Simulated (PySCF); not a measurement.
# Excited-state calculation, with input and output: C$_{2}$H$_{8}$GeO

System: C$_{2}$H$_{8}$GeO.
Method: TDDFT OPBE/Sadlej pVTZ, vertical, IEF-PCM chloroform (non-equilibrium linear response), core orbitals frozen in the response (PySCF 2.14.0).

The geometry comes from this level: GFN2-xTB. It belongs to a series of runs on one base structure; here: solvent chloroform; OPBE/Sadlej pVTZ; 6 states.

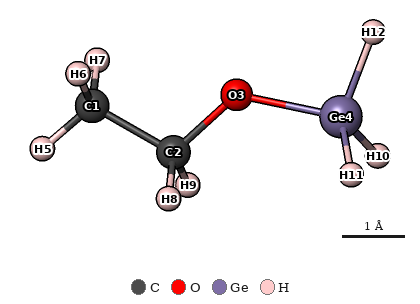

Fig. 1: The structure as given in the input (ball-and-stick view, seen at a tilt; atoms are numbered from 1 in the order of the input). Sticks mark near contacts. Bond lengths as drawn: C–C 1.52 Å, C–H 1.09 to 1.10 Å, C–O 1.41 Å, Ge–H 1.49 to 1.51 Å and Ge–O 1.74 Å.

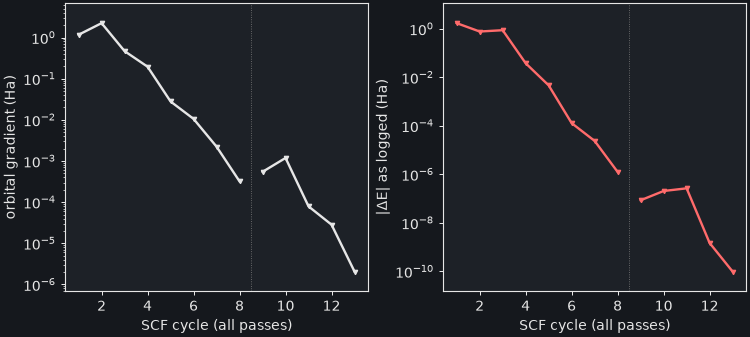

Fig. 2: Convergence of the self-consistent field: orbital gradient and size of the energy change against the SCF cycle. The dotted line marks the change from a coarse to the final integration grid. The first 8 cycles use a coarse grid, the final grid takes over at cycle 9, and the field converges after 13 cycles in all.

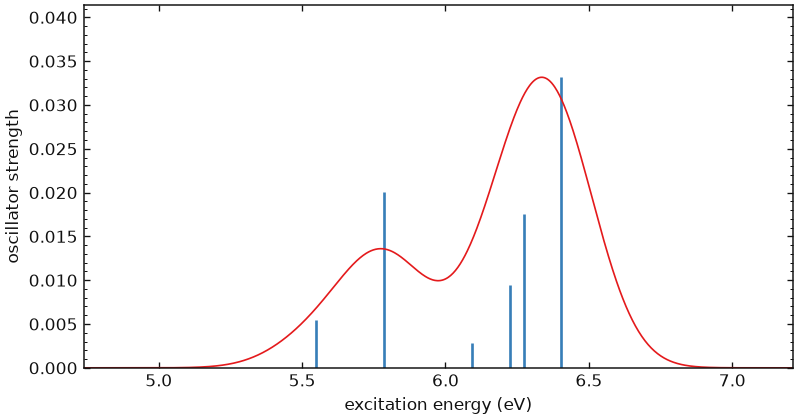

Fig. 3: Computed excitations as sticks (degenerate states added up, dark ones marked on the axis), with a Gaussian envelope of 0.35 eV full width at half maximum, scaled to the tallest. Of the 6 states the lowest lies at 5.55 eV (f = 0.005); the strongest line is at 6.40 eV, or 194 nm (f = 0.033).

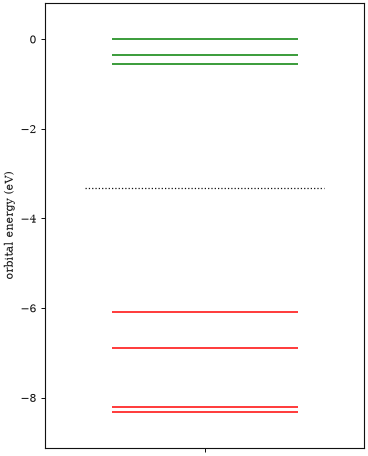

Fig. 4: Orbital energies near the frontier; the dotted line parts filled from empty levels, and levels within 0.02 eV of each other stand side by side. Highest filled −6.09 eV, lowest empty −0.55 eV, 5.54 eV apart.

The input and output of the run follow.

## The input
```
{"job": {"kind": "uv", "xc": "OPBE", "basis": "Sadlej pVTZ", "solvent": "chloroform", "nstates": 6, "ntriplets": 0, "tda": false}, "charge": 0, "multiplicity": 1}
C     -1.718289     0.712719     0.586580
C     -0.691853     0.030490    -0.303876
O      0.555461     0.034214     0.362945
Ge     2.053366    -0.625393    -0.230418
H     -2.688814     0.723736     0.097617
H     -1.797841     0.180872     1.531075
H     -1.407174     1.733753     0.791315
H     -1.005386    -0.999718    -0.516045
H     -0.612055     0.562947    -1.260345
H      2.453064     0.057398    -1.510825
H      1.909186    -2.102038    -0.484707
H      2.951533    -0.309665     0.910656
```

The first line tells a small driver script what to run in PySCF; the rest is the geometry in Å.

Launched with:
```bash
OMP_NUM_THREADS=1 python <driver script> task.json out
```

## The program's output
```
coarse grid: 42736 points
cycle   1  E = -2233.6248376589  dE = -1.707e+00  |g| = 1.167e+00  |ddm| = 1.496e+03
cycle   2  E = -2232.8538011730  dE =  7.710e-01  |g| = 2.233e+00  |ddm| = 4.240e+00
cycle   3  E = -2233.7277548945  dE = -8.740e-01  |g| = 4.666e-01  |ddm| = 2.739e+00
cycle   4  E = -2233.7656824696  dE = -3.793e-02  |g| = 1.953e-01  |ddm| = 7.725e-01
cycle   5  E = -2233.7703280723  dE = -4.646e-03  |g| = 2.791e-02  |ddm| = 3.409e-01
cycle   6  E = -2233.7704565549  dE = -1.285e-04  |g| = 1.054e-02  |ddm| = 5.824e-02
cycle   7  E = -2233.7704802945  dE = -2.374e-05  |g| = 2.231e-03  |ddm| = 2.493e-02
cycle   8  E = -2233.7704815406  dE = -1.246e-06  |g| = 3.198e-04  |ddm| = 5.291e-03
final grid: 89640 points
cycle   9  E = -2233.7705520759  dE = -8.506e-08  |g| = 5.457e-04  |ddm| = 2.213e-02
cycle  10  E = -2233.7705518711  dE =  2.047e-07  |g| = 1.185e-03  |ddm| = 2.125e-03
cycle  11  E = -2233.7705521346  dE = -2.635e-07  |g| = 7.896e-05  |ddm| = 1.260e-03
cycle  12  E = -2233.7705521361  dE = -1.470e-09  |g| = 2.837e-05  |ddm| = 1.757e-04
cycle  13  E = -2233.7705521362  dE = -9.732e-11  |g| = 2.058e-06  |ddm| = 5.008e-05
converged SCF energy = -2233.7705521362

Static polarisability (au): isotropic 76.597, principal 70.148 72.746 86.896

Singlet excitations
state   eV       nm        f      main configurations
  1   5.5497    223.4   0.00546   H->L 0.99
  2   5.7853    214.3   0.02002   H->L+1 0.99
  3   6.0907    203.6   0.00286   H->L+2 0.99
  4   6.2255    199.2   0.00940   H->L+3 1.00
  5   6.2737    197.6   0.01753   H->L+4 0.99
  6   6.4012    193.7   0.03316   H-1->L 0.98
```

## Key numbers

| quantity | value |
| --- | --- |
| outcome | converged |
| total energy | −2233.770552 hartree |
| HOMO | −6.09 eV |
| LUMO | −0.55 eV |
| dipole moment | 1.11 D |
| mean polarisability | 76.60 a.u. |
| lowest excitation | 5.55 eV |
| hardware | 1 CPU thread, shared host |
| wall time | 17 s |
| peak memory | 0.93 GiB |

Settings noted for this run: solvent chloroform; OPBE/Sadlej pVTZ; 6 states. Spin–orbit coupling is left out, which matters for the heavy atoms.
